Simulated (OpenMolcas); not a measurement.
Run report: SiF3, excited-state calculation (part 1 of 2)

System: SiF3, multiplicity 2, SMILES F[Si](F)F.
Method: CASSCF/cc-pVDZ (OpenMolcas 26.06).

The geometry comes from this level: PBE0-D4/def2-TZVP.

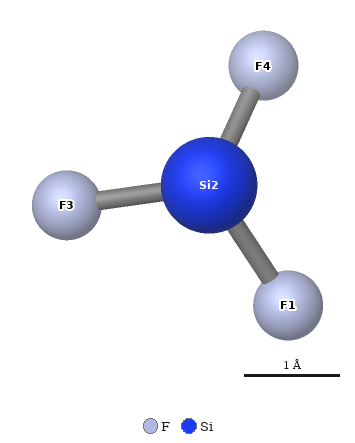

Figure 1. The structure as given in the input (ball-and-stick view, seen on its broad side; atoms are numbered from 1 in the order of the input). Bond lengths as drawn: F–Si 1.58 Å.

**Input**
```
>>> EXPORT MOLCAS_PRINT=2

&GATEWAY
  XBAS
  F.cc-pVDZ
  Si.cc-pVDZ
  End of Basis
  ZMAT
  F1
  Si2 1 1.58113
  F3 2 1.581117 1 107.93279
  F4 2 1.581128 3 107.92824 1 116.38705
  End of ZMAT

&SEWARD

&RASSCF
  FileOrb = $CurrDir/step1.RasOrb
  Spin = 2
  Nactel = 5 0 0
  Inactive = 18
  Ras2 = 6
  CIRoot = 3 3 1
  OrbListing = Nothing
```

Run on 1 thread of Intel Xeon @ 2.50GHz (Skylake/Cascade Lake), 12 GiB of memory available, shared host.

Launch command:
```bash
export MOLCAS_MEM=1860
pymolcas step2.input > step2.log
```

**What the program printed**
```
--- Start Module: gateway ---

                                              &GATEWAY

                       available to each process: 1.9 GB of memory, 1 thread

++    Symmetry information:
      ---------------------

                    Character Table for C1

                             E
                    a        1  x, y, xy, Rz, z, xz, Ry, yz, Rx, I
--

++    Basis set information:
      ----------------------

      Basis set label: F.CC-PVDZ.....

      Electronic valence basis set:
      ------------------
      Associated Effective Charge   9.000000 au
      Associated Actual Charge      9.000000 au
      Nuclear Model: Point charge

      Shell  nPrim  nBasis  Cartesian Spherical Contaminant
         s       9       3        X
         p       4       2        X
         d       1       1                 X

      Basis set label: SI.CC-PVDZ.....

      Electronic valence basis set:
      ------------------
      Associated Effective Charge  14.000000 au
      Associated Actual Charge     14.000000 au
      Nuclear Model: Point charge

      Shell  nPrim  nBasis  Cartesian Spherical Contaminant
         s      12       4        X
         p       8       3        X
         d       1       1                 X

      Basis set label: F.CC-PVDZ.....

      Electronic valence basis set:
      ------------------
      Associated Effective Charge   9.000000 au
      Associated Actual Charge      9.000000 au
      Nuclear Model: Point charge

      Shell  nPrim  nBasis  Cartesian Spherical Contaminant
         s       9       3        X
         p       4       2        X
         d       1       1                 X
--

++    Molecular structure info:
      -------------------------

                    ************************************************
                    **** Cartesian Coordinates / bohr, angstrom ****
                    ************************************************

     Center  Label                x              y              z                     x              y              z
        1      F1               0.000000       0.000000       0.000000              0.000000       0.000000       0.000000
        2      SI2              0.000000       0.000000       2.987903              0.000000       0.000000       1.581130
        3      F3               2.842722       0.000000       3.907874              1.504304       0.000000       2.067958
        4      F4              -1.264083      -2.546628       3.906770             -0.668924      -1.347618       2.067374

                    ***************************************
                    *    InterNuclear Distances / bohr    *
                    ***************************************

               1 F1            2 SI2           3 F3            4 F4
    1 F1       0.000000
    2 SI2      2.987903        0.000000
    3 F3       4.832447        2.987878        0.000000
    4 F4       4.831778        2.987899        4.832305        0.000000

                    *******************************************
                    *    InterNuclear Distances / angstrom    *
                    *******************************************

               1 F1            2 SI2           3 F3            4 F4
    1 F1       0.000000
    2 SI2      1.581130        0.000000
    3 F3       2.557221        1.581117        0.000000
    4 F4       2.556867        1.581128        2.557145        0.000000

                    **************************************
                    *    Valence Bond Angles / degree    *
                    **************************************
                          Atom centers                 Phi
                      1 F1       2 SI2      3 F3       107.93
                      1 F1       2 SI2      4 F4       107.91
                      3 F3       2 SI2      4 F4       107.93
--

            Nuclear Potential Energy            176.79844386 au

--- Stop Module: gateway /rc=_RC_ALL_IS_WELL_ ---

--- Start Module: seward ---

                                              &SEWARD

                       available to each process: 1.9 GB of memory, 1 thread

               SEWARD will generate:
                  Multipole Moment integrals up to order  2
                  Kinetic Energy integrals
                  Nuclear Attraction integrals (point charge)
                  One-Electron Hamiltonian integrals
                  Velocity integrals
                  Orbital angular momentum around (  0.3530  -0.5694   2.7310 )
                  Velocity quadrupole around (  0.3530  -0.5694   2.7310 )
                  Two-Electron Repulsion integrals

                   Integrals are discarded if absolute value <: 1.00E-14
                   Integral cutoff threshold is set to       <: 1.00E-16

            Nuclear Potential Energy            176.79844386 au

      Basis set specifications :
      Symmetry species         a
      Basis functions           60

--- Stop Module: seward /rc=_RC_ALL_IS_WELL_ ---
--- Module seward spent 1 second ---

--- Start Module: rasscf ---

                                              &RASSCF

                       available to each process: 1.9 GB of memory, 1 thread

      Header of the ONEINT file:
      --------------------------

      OrdInt status: non-squared

      Cartesian coordinates in angstrom:
      -----------------------------------------------------
      No.  Label        X            Y            Z
      -----------------------------------------------------
       1   F1         0.00000000   0.00000000   0.00000000
       2   SI2        0.00000000   0.00000000   1.58113000
       3   F3         1.50430373   0.00000000   2.06795776
       4   F4        -0.66892410  -1.34761769   2.06737364
      -----------------------------------------------------
      Nuclear repulsion energy =  176.79844386

++    Wave function specifications:
      -----------------------------

      Number of closed shell electrons          36
      Number of electrons in active shells       5
      Max number of holes in RAS1 space          0
      Max nr of electrons in RAS3 space          0
      Number of inactive orbitals               18
      Number of active orbitals                  6
      Number of secondary orbitals              36
      Spin quantum number                      0.5
      State symmetry                             1
--

++    Orbital specifications:
      -----------------------

      Symmetry species                           1
                                                 a
      Frozen orbitals                            0
      Inactive orbitals                         18
      Active orbitals                            6
      RAS1 orbitals                              0
      RAS2 orbitals                              6
      RAS3 orbitals                              0
      Secondary orbitals                        36
      Deleted orbitals                           0
      Number of basis functions                 60
--

++    CI expansion specifications:
      ----------------------------

      Number of CSFs                           210
      Number of determinants                   300
      Number of root(s) required                 3
      Root chosen for geometry opt.              3
      CI roots used                              1     2     3
      weights                                0.333 0.333 0.333
      highest root included in the CI            3
      max. size of the explicit Hamiltonian    200
--

++    Optimization specifications:
      ----------------------------

      RASSCF algorithm: Conventional
      Maximum number of macro iterations       200
      Maximum number of SX iterations          100
      Threshold for RASSCF energy            1.000E-08
      Threshold for max MO rotation          1.000E-01
      Threshold for max BLB element          1.000E-04
      Level shift parameter                  5.000E-01
      Make Quasi-Newton update
--

      The MO-coefficients are taken from the file:
      step1.RasOrb
      Title: RASSCF canonical orbitals for CASPT2

      Total molecular charge    0.00

      ************************************************************************************************************************
      *                                            Wave function control section                                             *
      ************************************************************************************************************************

                                         RASSCF iterations: Energy and convergence statistics
                                         ----------------------------------------------------
```

The OpenMolcas run behind this (4 atoms in its input) took 11 s (wall time) on one thread of Intel Xeon Platinum 8259CL (Skylake/Cascade Lake). The machine was shared with other jobs.
